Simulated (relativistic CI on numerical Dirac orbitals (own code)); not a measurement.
**Run report: Rf⁷⁺, relativistic CI calculation**

System: Rf⁷⁺.
Method: Dirac-Coulomb-Breit CI, KLI orbitals optimised for each configuration, model QED (radiative potential, 1s self-energy scaled to tabulated hydrogen-like ionisation energies), valence Slater integrals scaled by 0.9, P86 correlation energy added to each configuration (relativistic CI on numerical Dirac orbitals, in-house).

**The input**
```
atom Rf  Z=104  charge=7  electrons=97
nucleus A=267  rms_radius_fm=5.9532
hamiltonian dirac-coulomb  breit=on  qed=on  c_scale=1
orbitals kli  potential=per-configuration
slater_scale 0.9
correlation p86
mixing on
configurations
  [Rn] 5f11
  [Rn] 5f9 7s2
  [Rn] 5f10 7s
  [Xe] 4f14 5d10 5f12 6s2 6p5
  [Xe] 4f14 5d10 5f13 6p6
  [Xe] 4f14 5d10 5f14 6p5
  [Xe] 4f14 5d10 5f12 6s 6p6
end
```

The run was one of a batch that the task file lists, launched with:
```bash
python <driver script> task.json out
```

The program writes its results to a structured record and prints no log; tables and figures of this report are taken from that record.

**The lowest 20 levels**

```tsv
Configuration	Level	E (eV)	LS purity (%)	Landé g	Lifetime (s; – stable or not computed)
5f¹¹ 6s² 6p⁶	⁴I°₁₅/₂	0	87	1.181	–
5f¹¹ 6s² 6p⁶	[(5f₇/₂)⁵] J = 9/2	1.419	42	1.147	–
5f¹¹ 6s² 6p⁶	[(5f₇/₂)⁵] J = 11/2	1.698	52	1.117	7.7×10¹
5f¹¹ 6s² 6p⁶	[(5f₇/₂)⁵] J = 3/2	1.936	35	1.258	–
5f¹¹ 6s² 6p⁶	⁴I°₁₃/₂	2.694	96	1.100	2.9×10⁻³
5f¹¹ 6s² 6p⁶	[(5f₇/₂)⁵] J = 5/2	3.483	51	1.142	2.5×10⁻¹
5f¹¹ 6s² 6p⁶	[(5f₅/₂)⁵ (5f₇/₂)⁶] J = 9/2	3.895	34	1.001	5.0×10⁻³
5f¹¹ 6s² 6p⁶	⁴F°₇/₂	4.286	63	1.210	9.8×10⁻³
5f¹¹ 6s² 6p⁶	[(5f₅/₂)⁵ (5f₇/₂)⁶] J = 11/2	4.303	43	1.120	6.2×10⁻³
5f¹¹ 6s² 6p⁶	[(5f₅/₂)⁵ (5f₇/₂)⁶] J = 3/2	4.429	46	1.296	5.0×10⁻³
5f¹¹ 6s² 6p⁶	[(5f₅/₂)⁵ (5f₇/₂)⁶] J = 7/2	4.543	41	1.028	5.6×10⁻³
5f¹² 6s² 6p⁵	[(5f₇/₂)⁶ (6p₃/₂)³] J = 13/2	4.903	70	1.185	1.2×10⁻¹
5f¹² 6s² 6p⁵	⁴I°₁₅/₂	4.925	93	1.191	9.4×10⁻²
5f¹¹ 6s² 6p⁶	[(5f₅/₂)⁵ (5f₇/₂)⁶] J = 15/2	4.994	69	1.068	4.0×10⁻³
5f¹¹ 6s² 6p⁶	[(5f₅/₂)⁵ (5f₇/₂)⁶] J = 9/2	5.113	49	1.155	4.6×10⁻³
5f¹² 6s² 6p⁵	[(5f₇/₂)⁶ (6p₃/₂)³] J = 9/2	5.382	41	1.144	1.3×10⁻²
5f¹² 6s² 6p⁵	[(5f₇/₂)⁶ (6p₃/₂)³] J = 11/2	5.388	45	1.161	5.0×10⁻²
5f¹² 6s² 6p⁵	[(5f₇/₂)⁶ (6p₃/₂)³] J = 11/2	5.518	62	1.203	6.0×10⁻²
5f¹¹ 6s² 6p⁶	²P°₁/₂	5.549	74	0.570	5.3×10⁻³
5f¹¹ 6s² 6p⁶	[(5f₅/₂)⁵ (5f₇/₂)⁶] J = 5/2	5.565	32	1.166	8.1×10⁻³
```

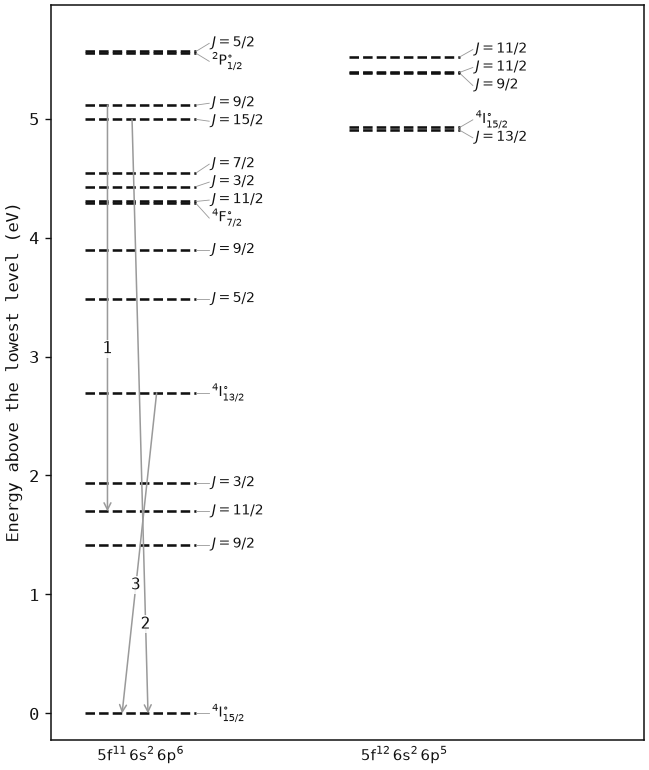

Figure 1. Levels of Rf⁷⁺ (rutherfordium, Z = 104) with 3 numbered transitions. Rates are at computed energies.

| No. | Upper | Lower | Type | λ (vacuum) | A (s⁻¹) |
| --- | --- | --- | --- | --- | --- |
| 1 | 5f¹¹ 6s² 6p⁶ [(5f₅/₂)⁵ (5f₇/₂)⁶] J = 9/2 | 5f¹¹ 6s² 6p⁶ [(5f₇/₂)⁵] J = 11/2 | M1 | 363.0 nm | 200 |
| 2 | 5f¹¹ 6s² 6p⁶ [(5f₅/₂)⁵ (5f₇/₂)⁶] J = 15/2 | 5f¹¹ 6s² 6p⁶ ⁴I°₁₅/₂ | M1 | 248.3 nm | 240 |
| 3 | 5f¹¹ 6s² 6p⁶ ⁴I°₁₃/₂ | 5f¹¹ 6s² 6p⁶ ⁴I°₁₅/₂ | M1 | 460.2 nm | 350 |

Line 3 has the largest rate; it falls in the visible region.

**Key numbers**

- outcome: converged
- lowest level: 5f¹¹ 6s² 6p⁶ ⁴I°₁₅/₂
- first excited level: 5f¹¹ 6s² 6p⁶ [(5f₇/₂)⁵] J = 9/2, 11,446 cm⁻¹
- levels computed: 544
- SCF iterations: 67
- hardware: 1 thread of Intel Xeon (Granite Rapids), 64 GiB of memory available, shared host
- wall time: 0.67 s

**Remarks**

To bear in mind: configurations can be misplaced by up to about 7 % of their energy; low levels that differ in the count of f electrons can be misplaced by several ten thousand cm⁻¹.
